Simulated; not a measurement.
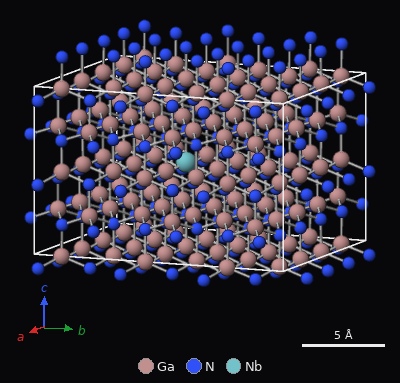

This is the input geometry for a relaxation of a defect cell of composition Ga95N96Nb (cell charge +2). Style: ball-and-stick. Shown: the cell of the calculation, slightly off an axis.

Computed with DFT, PBEsol, PAW, plane waves.

Set-up: plane-wave cutoff 420 eV; k-point mesh 1 × 1 × 1; mesh shifted by (0.25, 0.25, 0.25); no spin polarisation; atoms relaxed in a fixed cell; force threshold 0.03 eV/Å; at most 80 steps.

```
Ga N Nb
1.0
    12.73098    0.00000    0.00000
     0.00000   16.53803    0.00000
     0.00000    0.00000   10.37124
Ga N Nb
95 96 1
Direct
  0.12615 0.05468 0.25289
  0.12362 0.05539 0.75077
  0.99980 0.22144 0.24919
  0.00175 0.22092 0.74816
  0.37518 0.05568 0.24724
  0.37481 0.05618 0.74991
  0.24870 0.22246 0.25077
  0.24687 0.22483 0.74776
  0.12750 0.38851 0.25197
  0.12531 0.38914 0.75099
  0.00157 0.55431 0.24954
  0.99895 0.55544 0.75070
  0.62288 0.05765 0.24737
  0.62735 0.05653 0.75308
  0.49689 0.22216 0.24867
  0.50248 0.22081 0.75211
  0.37684 0.38843 0.24906
  0.37762 0.39003 0.74876
  0.25091 0.55815 0.24697
  0.25043 0.55542 0.75045
  0.12451 0.72110 0.24863
  0.12637 0.72260 0.75056
  0.99857 0.88764 0.25109
  0.99982 0.88876 0.74766
  0.87322 0.05341 0.25219
  0.87255 0.05426 0.74630
  0.75243 0.22230 0.25082
  0.74849 0.22221 0.74991
  0.62510 0.39025 0.25423
  0.62559 0.38837 0.75158
  0.50081 0.55647 0.25114
  0.50511 0.55543 0.75199
  0.37365 0.72259 0.25248
  0.37549 0.72183 0.75146
  0.25161 0.89076 0.25032
  0.24943 0.88799 0.75204
  0.87381 0.39131 0.25465
  0.87416 0.38992 0.74764
  0.75110 0.55610 0.24395
  0.75011 0.55617 0.74938
  0.62514 0.72294 0.24798
  0.62733 0.72288 0.74927
  0.49737 0.88986 0.24860
  0.49940 0.88724 0.75160
  0.87471 0.72199 0.25282
  0.87068 0.72118 0.74706
  0.74849 0.89008 0.25193
  0.75166 0.89010 0.74862
  0.99974 0.11088 0.50144
  0.00182 0.11058 0.99855
  0.25026 0.11059 0.50103
  0.25090 0.11300 0.00148
  0.12384 0.27773 0.50041
  0.12639 0.27873 0.99868
  0.00243 0.44404 0.49780
  0.99976 0.44634 0.99977
  0.49856 0.11024 0.49879
  0.49982 0.11079 0.00225
  0.37345 0.27743 0.50083
  0.37492 0.27620 0.00068
  0.25026 0.44516 0.50110
  0.25091 0.44405 0.99775
  0.12543 0.60998 0.49737
  0.12317 0.61136 0.99876
  0.00113 0.77768 0.49968
  0.00126 0.77511 0.00003
  0.74638 0.11254 0.50023
  0.75158 0.11008 0.99789
  0.62555 0.27691 0.49837
  0.62267 0.27665 0.99786
  0.49706 0.44347 0.99906
  0.37561 0.60866 0.50262
  0.37559 0.61156 0.00113
  0.24791 0.77810 0.49941
  0.25048 0.77539 0.00113
  0.12369 0.94298 0.49961
  0.12552 0.94367 0.99735
  0.87724 0.27780 0.49967
  0.87512 0.27729 0.99662
  0.75050 0.44675 0.49492
  0.75044 0.44359 0.00010
  0.62500 0.61169 0.50199
  0.62128 0.61093 0.00277
  0.49893 0.77513 0.50249
  0.50274 0.77774 0.99995
  0.37824 0.94386 0.50060
  0.37439 0.94584 0.99772
  0.87663 0.60977 0.49804
  0.87325 0.61137 0.99973
  0.74994 0.77779 0.50291
  0.74876 0.77696 0.00004
  0.62714 0.94334 0.49963
  0.62557 0.94599 0.99889
  0.87531 0.94505 0.49987
  0.87554 0.94387 0.00045
  0.99958 0.11170 0.18628
  0.00162 0.10983 0.68756
  0.25071 0.11182 0.18825
  0.25031 0.11216 0.68808
  0.12587 0.27915 0.18496
  0.12364 0.27827 0.68825
  0.99842 0.44574 0.19242
  0.99888 0.44529 0.68599
  0.49809 0.11436 0.18926
  0.49797 0.10959 0.68961
  0.37583 0.27825 0.19072
  0.37380 0.27573 0.68468
  0.24750 0.44211 0.18877
  0.25007 0.44451 0.68696
  0.12219 0.61066 0.18748
  0.12348 0.60938 0.68732
  0.99998 0.77953 0.18772
  0.99896 0.77724 0.68822
  0.75019 0.11006 0.19080
  0.74801 0.10966 0.69025
  0.62685 0.27927 0.18685
  0.62576 0.27744 0.69140
  0.49914 0.44402 0.18701
  0.50144 0.44407 0.68970
  0.37763 0.61160 0.18401
  0.37650 0.61057 0.68544
  0.25000 0.77764 0.18825
  0.24942 0.77724 0.68991
  0.12580 0.94605 0.19020
  0.12571 0.94292 0.68781
  0.87607 0.27810 0.18688
  0.87771 0.27611 0.68883
  0.75075 0.44562 0.19008
  0.74870 0.44483 0.68644
  0.62442 0.61257 0.18699
  0.62719 0.61128 0.68661
  0.50126 0.77621 0.19077
  0.50241 0.77964 0.68820
  0.37409 0.94324 0.19048
  0.37061 0.94554 0.68881
  0.87319 0.61240 0.19055
  0.87664 0.60964 0.69058
  0.75020 0.77777 0.18711
  0.75020 0.77995 0.68731
  0.62868 0.94588 0.18700
  0.62474 0.94430 0.68551
  0.87227 0.94426 0.18761
  0.87566 0.94400 0.68702
  0.12375 0.05514 0.43974
  0.12311 0.05564 0.94115
  0.00137 0.22095 0.43877
  0.99848 0.22387 0.93773
  0.37160 0.05639 0.43855
  0.37658 0.05690 0.93970
  0.25229 0.22431 0.43948
  0.24904 0.22284 0.93777
  0.12474 0.38873 0.43746
  0.12466 0.38752 0.94077
  0.00446 0.55738 0.43718
  0.00206 0.55580 0.93919
  0.62288 0.05562 0.44152
  0.62332 0.05527 0.93994
  0.50133 0.22323 0.43384
  0.50095 0.22066 0.93741
  0.37650 0.38879 0.43461
  0.37746 0.38655 0.93648
  0.25218 0.55608 0.43729
  0.25255 0.55497 0.93761
  0.12726 0.72223 0.43751
  0.12609 0.72281 0.94015
  0.00268 0.88950 0.43751
  0.00007 0.88931 0.93998
  0.87678 0.05429 0.44037
  0.87529 0.05473 0.94014
  0.74843 0.22073 0.44211
  0.75117 0.22240 0.93434
  0.62476 0.38963 0.43803
  0.62445 0.38847 0.93788
  0.50186 0.55675 0.43636
  0.50037 0.55738 0.93964
  0.37643 0.72260 0.43985
  0.37776 0.72306 0.93695
  0.25096 0.88826 0.43724
  0.25018 0.88892 0.93757
  0.87093 0.38838 0.43777
  0.87398 0.38860 0.93581
  0.74823 0.55538 0.43773
  0.74909 0.55615 0.93476
  0.62416 0.72406 0.43726
  0.62704 0.72072 0.93673
  0.49936 0.88820 0.43944
  0.50119 0.88741 0.93451
  0.87471 0.72306 0.43872
  0.87426 0.72187 0.93739
  0.75076 0.88846 0.43763
  0.74908 0.88767 0.93826
  0.49973 0.44448 0.50227
```

> Where does the relaxation end?

Over 4 geometry steps the energy falls by 3.024 eV per cell of the calculation. The largest force component goes from 2.4 to 0.019 eV/Å. The atom that moves furthest is Ga29 (0.12 Å roughly along [1 −1 −3]). By element the largest moves are Ga 0.12 Å, N 0.07 Å, Nb 0.05 Å. The lattice vectors keep their values. Some distances before and after: Ga29–N172 1.906 → 2.020 Å, Ga18–N119 1.913 → 2.025 Å, Ga17–N160 1.924 → 2.020 Å, Ga30–N119 1.939 → 2.025 Å. Among the angles between lasting bonds that change: N137–Ga46–N139 114.6° → 109.4°, Ga29–N118–Ga31 107.4° → 112.5°, N118–Ga29–N172 110.8° → 105.8°.

The end point in the same view:

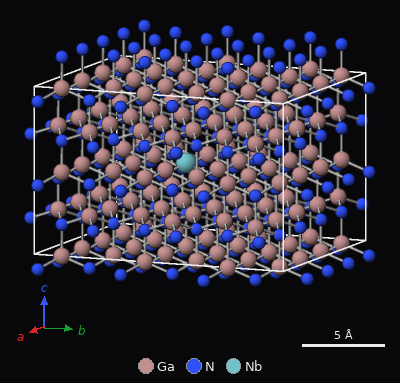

Limits of the set-up: the cell is charged, on a uniform background, and energies carry no finite-size correction.

The PBEsol relaxation behind this (192 atoms in its input) took 24 s on one NVIDIA GB300 GPU, with 8 threads of Arm Neoverse V2. Launch command: `dft run in.yaml --threads 8 --pin off --max-ram 118750MiB --runs-dir r --events-out ev --progress --plain --backend cuda --devices 0,`. The host was shared, so the time is rough. The program was a development build.
